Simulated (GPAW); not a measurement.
## 1 ML V on Ta(110), 1 substrate layers: a ladder in the smearing

Two starts of 1 ML V on Ta(110), 1 substrate layers are run at each rung of the smearing. Which rung is enough?

Calculated with GPAW 26.7.0; PBE; plane waves with GPAW's PAW setups, scalar-relativistic.

## 1. The starting structure

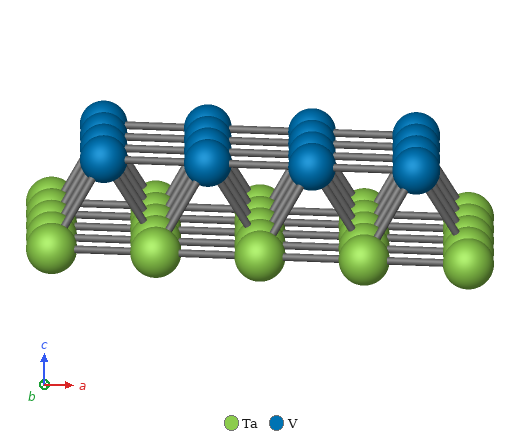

Start, viewed nearly edge on; tantalum green, vanadium blue. 4×4×1 cells are drawn. Some periodic images of atoms are drawn too.

The cell holds 2 atoms: 1 Ta and 1 V. Cell: a = 2.860 Å, b = 2.860 Å, c = 16.224 Å, α = 90.0°, β = 90.0°, γ = 109.5°. pseudomorphic film on the substrate's lattice, hard-sphere layer spacings, unrelaxed, 14 A of vacuum. Vacuum lies along c.

As a file:

```
Ta V
1.0
     1.65128   -2.33526    0.00000
     1.65128    2.33526    0.00000
     0.00000    0.00000   16.22406
Ta V
1 1
Direct
  0.00000 0.00000 0.43146
  0.50000 0.50000 0.56854
```

## 2. Rung 1 (width 0.4 eV), start ferro +

A wide smearing converges easily but acts like a high temperature on the moments; each rung narrows it.

Contents of order1.py:

```python
import json
import numpy as np
from ase import Atoms
from ase.parallel import paropen, parprint
from gpaw import GPAW

atoms = Atoms(['Ta', 'V'],
    cell=[[1.65128, -2.335263, 0.0],
         [1.65128, 2.335263, 0.0],
         [0.0, 0.0, 16.224062]],
    scaled_positions=[[0.0, 0.0, 0.431458],
         [0.5, 0.5, 0.568542]],
    pbc=True,
    magmoms=[0.0, 1.5])
atoms.calc = GPAW(mode={'name': 'pw', 'ecut': 550},
    xc='PBE',
    kpts={'size': (10, 10, 1), 'gamma': True},
    occupations={'name': 'fermi-dirac', 'width': 0.4},
    convergence={'density': 1e-05, 'energy': 1e-05},
    maxiter=200,
    symmetry={'tolerance': 1e-4},
    txt='order1.txt')
e = atoms.get_potential_energy(force_consistent=True)
res = {'free_energy': e, 'energy_sigma0': atoms.get_potential_energy(), 'fermi_energy': atoms.calc.get_fermi_level()}
res['moments'] = atoms.get_magnetic_moments().tolist()
res['total'] = atoms.get_magnetic_moment()
parprint('site moments (muB):', np.round(res['moments'], 3))
parprint(f"total moment: {res['total']:.3f} muB")
parprint(f'free energy: {e:.6f} eV')
atoms.calc.write('order1.gpw')
with paropen('results.json', 'w') as f:
    json.dump(res, f)
```

Started as:

```console
> OMP_NUM_THREADS=1 mpirun -n 4 gpaw python order1.py > order1.log
```

What it wrote:

```text
site moments (muB): [-0.  0.]
total moment: 0.000 muB
free energy: -16.712426 eV

--- order1.txt ---
Input parameters:
  mode=PW(ecut=550),
  convergence={'density': 1e-05, 'energy': 1e-05},
  kpts=MonkhorstPack(size=(10, 10, 1), gamma=True),
  maxiter=200,
  occupations=Occupations(name='fermi-dirac', width=0.4),
  symmetry=Symmetry(tolerance=0.0001),
  xc=XC(name='PBE')

Diagonalizing LCAO Hamiltonian
Converting LCAO to pw mode

           V

       Ta

Atoms  # Å, Bohr magnetons
|   | symbol |        x |        y |        z |    initial magnetic moments |
|---|--------|----------|----------|----------|-----------------------------|
| 0 |     Ta | 0.000000 | 0.000000 | 7.000001 | ( 0.0000,  0.0000,  0.0000) |
| 1 |      V | 1.651280 | 0.000000 | 9.224061 | ( 0.0000,  0.0000,  1.5000) |

Unit cell  # Å
| periodic |        x |         y |         z |   lengths |     angles |
|----------|----------|-----------|-----------|-----------|------------|
|      yes | 1.651280 | -2.335263 |  0.000000 |  2.860101 |  90.000000 |
|      yes | 1.651280 |  2.335263 |  0.000000 |  2.860101 |  90.000000 |
|      yes | 0.000000 |  0.000000 | 16.224062 | 16.224062 | 109.471231 |

Number of symmetries: 4

BZ-sampling:
  Number of BZ points: 100
  Number of IBZ points: 31

  Monkhorst-Pack size: [10, 10, 1]
  Monkhorst-Pack shift: [0.05, 0.05, 0.0]

Plane wave coefficients: 3713
Cutoff: 550.0 eV

Spin-components: 2 (collinear spins)
Bands:           21
Projectors:      12
Spin-degeneracy: 1
Datatype:        complex128

Parallelization:
  kpt:    4
  domain: 1
  band:   1

Density:
  Valence electrons: 26.0
  Components: 2
  Grid points: [16 16 90]
  Charge: 0.0  # |e|

Potential:
  Grid points: [16 16 90]

[... setups left out ...]
Reference energy: -449992.936963  # eV

eigensolver:
  PPCG
  Converge bands: occupied
  niter=2

density mixing:
  MSR1-Mixer
  Pratt-step length: 0.05
  Maximum mixing coefficient: 0.75
  Old densities: 10
  SVD Regularization: 0.005
  Good broyden scale: 1.0
  Trust region scale: 1.0
  Backstep threshold: 4.0
  History deletion threshold: 6.0
  Fourier metric: weight=20.0, sigma=0.015

occupation numbers:
  Fermi-Dirac:
    width: 0.4000  # eV

poisson solver:
  ecut: 4400.0  # eV

xc functional:
  name: PBE with 2 nearest neighbor stencil

convergence criteria:
- Maximum integral of absolute [dens]ity change: 1e-05 electrons / valence electron
- Maximum [total energy] change in last 3 cyles: 1e-05 eV / valence electron
- Maximum integral of absolute [eigenst]ate change: 4e-08 eV^2 / valence electron
maximum number of iterations: 200

SCF iterations
|iter     |      energy | eigst |  dens |  magmom |
|---------|-------------|-------|-------|---------|
|iter:   1|       0s |  -17.061558 | +0.36 |       |  +1.5037|
|iter:   2|       1s |  -16.641843 | -1.07 | -0.96 |  +1.4855|
|iter:   3|       3s |  -16.252753 | -1.67 | -1.01 |  +1.4610|
|iter:   4|       4s |  -15.831196 | -1.24 | -1.12 |  +1.3974|
|iter:   5|       5s |  -15.734925 | -1.80 | -1.29 |  +1.3203|
|iter:   6|       6s |  -15.712601 | -2.03 | -1.45 |  +1.2001|
|iter:   7|       7s |  -15.722697 | -2.80 | -1.70 |  +1.1019|
|iter:   8|       8s |  -15.748506 | -2.80 | -1.88 |  +0.9553|
|iter:   9|       9s |  -15.738325 | -2.85 | -1.86 |  +0.8330|
|iter:  10|      11s |  -15.740262 | -3.27 | -2.09 |  +0.6629|
|iter:  11|      12s |  -15.738761 | -3.52 | -2.25 |  +0.4950|
|iter:  12|      13s |  -15.739626 | -3.43 | -2.38 |  +0.3229|
|iter:  13|      14s |  -15.738236 | -3.90 | -2.51 |  +0.2371|
|iter:  14|      15s |  -15.738389 | -3.67 | -2.72 |  +0.1208|
|iter:  15|      16s |  -15.738549 | -3.80 | -3.02 |  +0.0243|
|iter:  16|      17s |  -15.738554c| -5.09 | -3.49 |  +0.0101|
|iter:  17|      19s |  -15.738625c| -5.61 | -3.79 |  +0.0007|
|iter:  18|      20s |  -15.738594c| -6.28 | -4.09 |  +0.0001|
|iter:  19|      21s |  -15.738598c| -6.89 | -4.67 |  -0.0002|
|iter:  20|      22s |  -15.738597c| -7.48c| -5.11c|  +0.0000|

Converged in 20 steps
Energy contributions relative to reference atoms: (reference = -449992.936963)

Energy contributions:
  Kinetic:         -10.867736
  Coulomb:           7.938168
  Zero:             -0.152553
  External:          0.000000
  Xc:              -11.682648
  Entropy:          -1.947658
  Spinorbit:         0.000000
  ----------------------------
  Free energy:     -16.712426
  Extrapolated:    -15.738597

dipole moment: (-11.870737, 0.000000, 0.026543)  # |e|*Ang

Total magnetic moment: (0.000000, 0.000000, 0.000027)

Local magnetic moments
|        x |        y |         z |
|----------|----------|-----------|
| 0.000000 | 0.000000 | -0.000014 |  # Ta   0
| 0.000000 | 0.000000 |  0.000023 |  # V    1

Fermi level: -0.316
Eigenvalues  # (at kpt = [0.000, 0.000, 0.000])
| band index |      eig [eV] | occ [0-1] |      eig [eV] | occ [0-1] |
|------------|---------------|-----------|---------------|-----------|
|          0 |       -67.912 |     1.000 |       -67.912 |     1.000 |
|        ... |               |           |               |           |
|          6 |       -34.210 |     1.000 |       -34.210 |     1.000 |
|          7 |       -34.029 |     1.000 |       -34.029 |     1.000 |
|          8 |        -6.618 |     1.000 |        -6.618 |     1.000 |
|          9 |        -4.073 |     1.000 |        -4.073 |     1.000 |
|         10 |        -1.462 |     0.946 |        -1.462 |     0.946 |
|         11 |        -0.843 |     0.789 |        -0.843 |     0.789 |
|         12 |        -0.416 |     0.563 |        -0.416 |     0.563 |
|         13 |        -0.323 |     0.505 |        -0.324 |     0.505 |
|         14 |         0.421 |     0.137 |         0.421 |     0.137 |
|         15 |         0.472 |     0.122 |         0.472 |     0.122 |
|         16 |         1.136 |     0.026 |         1.136 |     0.026 |
|         17 |         1.226 |     0.021 |         1.227 |     0.021 |
|         18 |         2.898 |     0.000 |         2.898 |     0.000 |
|         19 |         3.616 |     0.000 |         3.616 |     0.000 |
|         20 |         3.695 |     0.000 |         3.695 |     0.000 |

No gap
No difference between direct/indirect transitions
```

The job ended after 27 s (4 MPI ranks of Intel Xeon Platinum 8488C (Sapphire Rapids), shared host; peak memory 0.95 GiB).

The spin moment in the augmentation sphere vanishes on all atoms.

Numbers from this step:

| Quantity | Value |
| --- | --- |
| final state | non-magnetic |

After 20 cycles the seed has died away: no moment is left.

## 3. Rung 1 (width 0.4 eV), start antiferro q=(1/2,1/2,0) +-

The second start gives the energy difference between the two end states, the quantity that is followed up the ladder. Its q is in fractions of the reciprocal vectors of the first run's cell.

Contents of order2.py:

```python
import json
import numpy as np
from ase import Atoms
from ase.parallel import paropen, parprint
from gpaw import GPAW

atoms = Atoms(['Ta', 'Ta', 'V', 'V'],
    cell=[[3.30256, -4.670526, 0.0],
         [3.30256, 0.0, 0.0],
         [0.0, 0.0, 16.224062]],
    scaled_positions=[[0.0, 0.0, 0.431458],
         [0.5, 0.0, 0.431458],
         [0.0, 0.5, 0.568542],
         [0.5, 0.5, 0.568542]],
    pbc=True,
    magmoms=[0.0, 0.0, 1.5, -1.5])
atoms.calc = GPAW(mode={'name': 'pw', 'ecut': 550},
    xc='PBE',
    kpts={'size': (5, 10, 1), 'gamma': True},
    occupations={'name': 'fermi-dirac', 'width': 0.4},
    convergence={'density': 1e-05, 'energy': 1e-05},
    maxiter=200,
    symmetry={'tolerance': 1e-4},
    txt='order2.txt')
e = atoms.get_potential_energy(force_consistent=True)
res = {'free_energy': e, 'energy_sigma0': atoms.get_potential_energy(), 'fermi_energy': atoms.calc.get_fermi_level()}
res['moments'] = atoms.get_magnetic_moments().tolist()
res['total'] = atoms.get_magnetic_moment()
parprint('site moments (muB):', np.round(res['moments'], 3))
parprint(f"total moment: {res['total']:.3f} muB")
parprint(f'free energy: {e:.6f} eV')
atoms.calc.write('order2.gpw')
with paropen('results.json', 'w') as f:
    json.dump(res, f)
```

Started as:

```console
> OMP_NUM_THREADS=1 mpirun -n 4 gpaw python order2.py > order2.log
```

What it wrote:

```text
site moments (muB): [-0. -0.  0. -0.]
total moment: 0.000 muB
free energy: -33.424335 eV

--- order2.txt ---
Input parameters:
  mode=PW(ecut=550),
  convergence={'density': 1e-05, 'energy': 1e-05},
  kpts=MonkhorstPack(size=(5, 10, 1), gamma=True),
  maxiter=200,
  occupations=Occupations(name='fermi-dirac', width=0.4),
  symmetry=Symmetry(tolerance=0.0001),
  xc=XC(name='PBE')

Diagonalizing LCAO Hamiltonian
Converting LCAO to pw mode

             V
               V

         Ta
           Ta

Atoms  # Å, Bohr magnetons
|   | symbol |        x |         y |        z |    initial magnetic moments |
|---|--------|----------|-----------|----------|-----------------------------|
| 0 |     Ta | 0.000000 |  0.000000 | 7.000001 | ( 0.0000,  0.0000,  0.0000) |
| 1 |     Ta | 1.651280 | -2.335263 | 7.000001 | ( 0.0000,  0.0000,  0.0000) |
| 2 |      V | 1.651280 |  0.000000 | 9.224061 | ( 0.0000,  0.0000,  1.5000) |
| 3 |      V | 3.302560 | -2.335263 | 9.224061 | ( 0.0000,  0.0000, -1.5000) |

Number of symmetries: 2

BZ-sampling:
  Number of BZ points: 50
  Number of IBZ points: 26

  Monkhorst-Pack size: [5, 10, 1]
  Monkhorst-Pack shift: [0.0, 0.05, 0.0]

Plane wave coefficients: 7362
Cutoff: 550.0 eV

Spin-components: 2 (collinear spins)
Bands:           36
Projectors:      24
Spin-degeneracy: 1
Datatype:        complex128

Parallelization:
  kpt:    4
  domain: 1
  band:   1

Density:
  Valence electrons: 52.0
  Components: 2
  Grid points: [32 18 90]
  Charge: 0.0  # |e|

Potential:
  Grid points: [32 18 90]

[... setups left out ...]
Reference energy: -899985.873926  # eV

convergence criteria:
[...]
|iter:  53|     215s |  -31.478945c| -7.40c| -5.03c|  +0.0002|

Converged in 53 steps
Energy contributions relative to reference atoms: (reference = -899985.873926)

Energy contributions:
  Kinetic:         -21.755068
  Coulomb:          15.890188
  Zero:             -0.304934
  External:          0.000000
  Xc:              -23.363741
  Entropy:          -3.890780
  Spinorbit:         0.000000
  ----------------------------
  Free energy:     -33.424335
  Extrapolated:    -31.478945

dipole moment: (-43.539310, 27.998256, 0.053106)  # |e|*Ang

Total magnetic moment: (0.000000, 0.000000, 0.000242)

Local magnetic moments
|        x |        y |         z |
|----------|----------|-----------|
| 0.000000 | 0.000000 | -0.000006 |  # Ta   0
| 0.000000 | 0.000000 | -0.000012 |  # Ta   1
| 0.000000 | 0.000000 |  0.000384 |  # V    2
| 0.000000 | 0.000000 | -0.000174 |  # V    3

Fermi level: -0.315
Eigenvalues  # (at kpt = [0.000, 0.000, 0.000])
| band index |      eig [eV] | occ [0-1] |      eig [eV] | occ [0-1] |
|------------|---------------|-----------|---------------|-----------|
|          0 |       -67.912 |     1.000 |       -67.912 |     1.000 |
|        ... |               |           |               |           |
|         18 |        -3.699 |     1.000 |        -3.699 |     1.000 |
|         19 |        -2.720 |     0.998 |        -2.720 |     0.998 |
|         20 |        -2.361 |     0.994 |        -2.361 |     0.994 |
|         21 |        -1.462 |     0.946 |        -1.462 |     0.946 |
[...]
|         31 |         1.226 |     0.021 |         1.227 |     0.021 |
|         32 |         2.055 |     0.003 |         2.055 |     0.003 |
|         33 |         2.157 |     0.002 |         2.157 |     0.002 |
|        ... |               |           |               |           |
|         35 |         2.302 |     0.001 |         2.302 |     0.001 |

No gap
No difference between direct/indirect transitions
```

Wall time 3.8 min (4 MPI ranks); peak memory 1.4 GiB.

Spin moment in the augmentation sphere by atom:

| atom | spin moment in the augmentation sphere (μB) |
| --- | --- |
| Ta1 | 0.0000 |
| Ta2 | 0.0000 |
| V3 | 0.0004 |
| V4 | -0.0002 |

Read from the output:

* final state: non-magnetic

This start lies +0.3 meV a seeded atom from the first; its moments have collapsed.

## 4. Rung 2 (width 0.2 eV), start ferro +

order1.py is the script of step 2 with these lines changed:

```diff
@@ -17,3 +17,3 @@
     kpts={'size': (10, 10, 1), 'gamma': True},
-    occupations={'name': 'fermi-dirac', 'width': 0.4},
+    occupations={'name': 'fermi-dirac', 'width': 0.2},
     convergence={'density': 1e-05, 'energy': 1e-05},
```

Started as:

```console
> OMP_NUM_THREADS=1 mpirun -n 4 gpaw python order1.py > order1.log
```

What it wrote:

```text
site moments (muB): [-0.057  0.791]
total moment: 0.977 muB
free energy: -15.958141 eV

--- order1.txt ---
Input parameters:
  mode=PW(ecut=550),
  convergence={'density': 1e-05, 'energy': 1e-05},
  kpts=MonkhorstPack(size=(10, 10, 1), gamma=True),
  maxiter=200,
  occupations=Occupations(name='fermi-dirac', width=0.2),
  symmetry=Symmetry(tolerance=0.0001),
  xc=XC(name='PBE')

Diagonalizing LCAO Hamiltonian
[...]
|          7 |       -33.949 |     1.000 |       -33.974 |     1.000 |
|          8 |        -6.566 |     1.000 |        -6.514 |     1.000 |
[...]
|         17 |         0.931 |     0.002 |         1.636 |     0.000 |
|         18 |         2.991 |     0.000 |         2.959 |     0.000 |
|         19 |         3.625 |     0.000 |         3.746 |     0.000 |
|         20 |         3.799 |     0.000 |         3.758 |     0.000 |

No gap
No difference between direct/indirect transitions

[key lines of the parts left out:]
Free energy:     -15.958141
Converged in 21 steps
dipole moment: (-11.873691, 0.000000, 0.039876)  # |e|*Ang
Fermi level: -0.286
```

Wall time 28 s (4 MPI ranks); peak memory 0.95 GiB; 1.9 min of CPU time.

Numbers from this step:

| Item | Value |
| --- | --- |
| magnetization | 0.9766 μB |
| final state | ferromagnetic |
| largest moment | 0.7913 μB |

The largest moment moves by +0.79 μB from rung 1, at 1.0 times its CPU time.

## 5. Rung 2 (width 0.2 eV), start antiferro q=(1/2,1/2,0) +-

order2.py is the script of step 3 with these lines changed:

```diff
@@ -19,3 +19,3 @@
     kpts={'size': (5, 10, 1), 'gamma': True},
-    occupations={'name': 'fermi-dirac', 'width': 0.4},
+    occupations={'name': 'fermi-dirac', 'width': 0.2},
     convergence={'density': 1e-05, 'energy': 1e-05},
```

Started as:

```console
> OMP_NUM_THREADS=1 mpirun -n 4 gpaw python order2.py > order2.log
```

What it wrote:

```text
site moments (muB): [-0.036  0.036  1.057 -1.057]
total moment: -0.000 muB
free energy: -31.929777 eV

--- order2.txt ---
Input parameters:
  mode=PW(ecut=550),
  convergence={'density': 1e-05, 'energy': 1e-05},
  kpts=MonkhorstPack(size=(5, 10, 1), gamma=True),
  maxiter=200,
  occupations=Occupations(name='fermi-dirac', width=0.2),
  symmetry=Symmetry(tolerance=0.0001),
  xc=XC(name='PBE')

[...]
|         21 |        -1.419 |     0.996 |        -1.419 |     0.996 |
[...]
|         31 |         1.402 |     0.000 |         1.402 |     0.000 |
|         32 |         2.104 |     0.000 |         2.104 |     0.000 |
|         33 |         2.264 |     0.000 |         2.264 |     0.000 |
|        ... |               |           |               |           |
|         35 |         2.412 |     0.000 |         2.412 |     0.000 |

No gap
No difference between direct/indirect transitions

[key lines of the parts left out:]
Free energy:     -31.929777
Converged in 29 steps
dipole moment: (-43.542163, 27.995216, 0.073202)  # |e|*Ang
Fermi level: -0.324
```

It took 1.9 min on 4 MPI ranks; peak memory 1.5 GiB; 7.7 min of CPU time.

Numbers from this step:

```
magnetization  : 0 μB
final state    : antiferromagnetic
largest moment : 1.057 μB
```

This start lies -6.7 meV a seeded atom from the first, a change of -7.0 meV since rung 1; its largest moment is 1.06 μB.

## 6. Rung 3 (width 0.1 eV), start ferro +

order1.py is the script of step 4 with these lines changed:

```diff
@@ -17,3 +17,3 @@
     kpts={'size': (10, 10, 1), 'gamma': True},
-    occupations={'name': 'fermi-dirac', 'width': 0.2},
+    occupations={'name': 'fermi-dirac', 'width': 0.1},
     convergence={'density': 1e-05, 'energy': 1e-05},
```

Started as:

```console
> OMP_NUM_THREADS=1 mpirun -n 4 gpaw python order1.py > order1.log
```

What it wrote:

```text
site moments (muB): [-0.08   1.151]
total moment: 1.429 muB
free energy: -15.784029 eV

--- order1.txt ---
Input parameters:
  mode=PW(ecut=550),
  convergence={'density': 1e-05, 'energy': 1e-05},
  kpts=MonkhorstPack(size=(10, 10, 1), gamma=True),
  maxiter=200,
  occupations=Occupations(name='fermi-dirac', width=0.1),
  symmetry=Symmetry(tolerance=0.0001),
  xc=XC(name='PBE')

Diagonalizing LCAO Hamiltonian
[...]
|          7 |       -33.870 |     1.000 |       -33.900 |     1.000 |
|          8 |        -6.519 |     1.000 |        -6.435 |     1.000 |
[...]
|         17 |         0.871 |     0.000 |         1.866 |     0.000 |
|         18 |         3.073 |     0.000 |         3.027 |     0.000 |
|         19 |         3.686 |     0.000 |         3.818 |     0.000 |
|         20 |         3.720 |     0.000 |         3.871 |     0.000 |

No gap
No difference between direct/indirect transitions

[key lines of the parts left out:]
Free energy:     -15.784029
Converged in 20 steps
dipole moment: (-11.874357, -0.000000, 0.057683)  # |e|*Ang
Fermi level: -0.198
```

Wall time 25 s (4 MPI ranks); peak memory 0.95 GiB; 99 s of CPU time.

Numbers from this step:

```yaml
magnetization: 1.429 μB
final_state: ferromagnetic
largest_moment: 1.151 μB
```

The largest moment moves by +0.36 μB from rung 2, at 0.88 times its CPU time.

## 7. Rung 3 (width 0.1 eV), start antiferro q=(1/2,1/2,0) +-

order2.py is the script of step 5 with these lines changed:

```diff
@@ -19,3 +19,3 @@
     kpts={'size': (5, 10, 1), 'gamma': True},
-    occupations={'name': 'fermi-dirac', 'width': 0.2},
+    occupations={'name': 'fermi-dirac', 'width': 0.1},
     convergence={'density': 1e-05, 'energy': 1e-05},
```

Started as:

```console
> OMP_NUM_THREADS=1 mpirun -n 4 gpaw python order2.py > order2.log
```

What it wrote:

```text
site moments (muB): [-0.041  0.041  1.183 -1.183]
total moment: -0.000 muB
free energy: -31.532436 eV

--- order2.txt ---
Input parameters:
  mode=PW(ecut=550),
  convergence={'density': 1e-05, 'energy': 1e-05},
  kpts=MonkhorstPack(size=(5, 10, 1), gamma=True),
  maxiter=200,
  occupations=Occupations(name='fermi-dirac', width=0.1),
  symmetry=Symmetry(tolerance=0.0001),
  xc=XC(name='PBE')

[...]
|         21 |        -1.412 |     1.000 |        -1.412 |     1.000 |
[...]
|         31 |         1.426 |     0.000 |         1.426 |     0.000 |
|         32 |         2.108 |     0.000 |         2.108 |     0.000 |
|         33 |         2.292 |     0.000 |         2.292 |     0.000 |
|        ... |               |           |               |           |
|         35 |         2.484 |     0.000 |         2.484 |     0.000 |

No gap
No difference between direct/indirect transitions

[key lines of the parts left out:]
Free energy:     -31.532436
Converged in 23 steps
dipole moment: (-43.540942, 27.991772, 0.080201)  # |e|*Ang
Fermi level: -0.341
```

The job ended after 92 s (4 MPI ranks; peak memory 1.5 GiB; 6.1 min of CPU time).

Numbers from this step:

- magnetization: 0 μB
- final state: antiferromagnetic
- largest moment: 1.183 μB

This start lies +17.8 meV a seeded atom from the first, a change of +24.6 meV since rung 2; its largest moment is 1.18 μB.

[end of part 1 of 2]

[Logs and program files are shortened in this print: banners, set-up blocks, solver, clock and traceback lines can be left out without a mark of their own.]

[Logs are printed without paths, hosts, clocks, repeated set-up lines and the standing remarks that a program may print on its own settings, such as how far it seeks lower states.]

[Hosts, paths, dates, database ids (printed as entryN), source tags and the programs' standing remarks are cut or masked in the printed files.]

[Where a cell is said to come from a database of computed structures, the database is the Materials Project.]
